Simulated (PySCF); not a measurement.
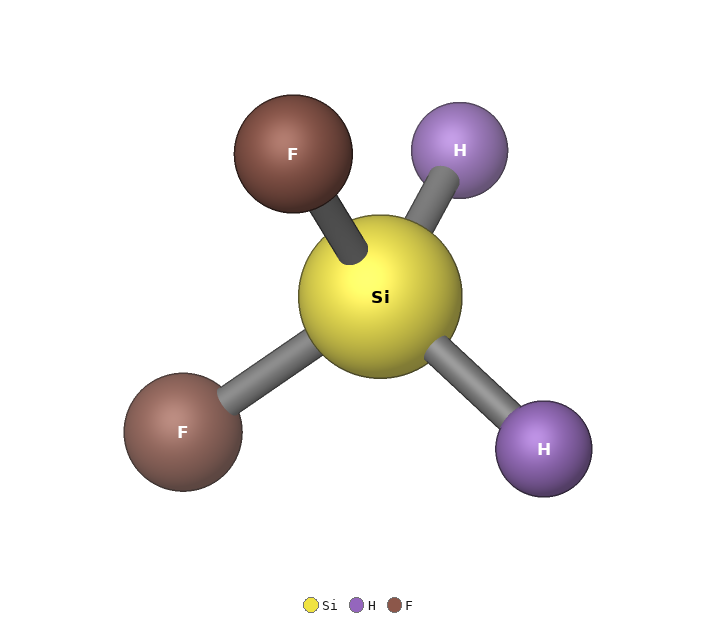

The computed structure is the end point of a PBE0-D4/def2-TZVP optimisation. No frequency run is at hand to confirm it as a minimum. Level of theory: CCSD(T)/CBS estimate, frozen core: MP2 correlation extrapolated from def2-TZVPP and def2-QZVPP, CCSD(T) minus MP2 from the smaller set (PySCF 2.14.0).

What does the calculation give?

The species is F2H2Si.
- T1 diagnostic: 0.012
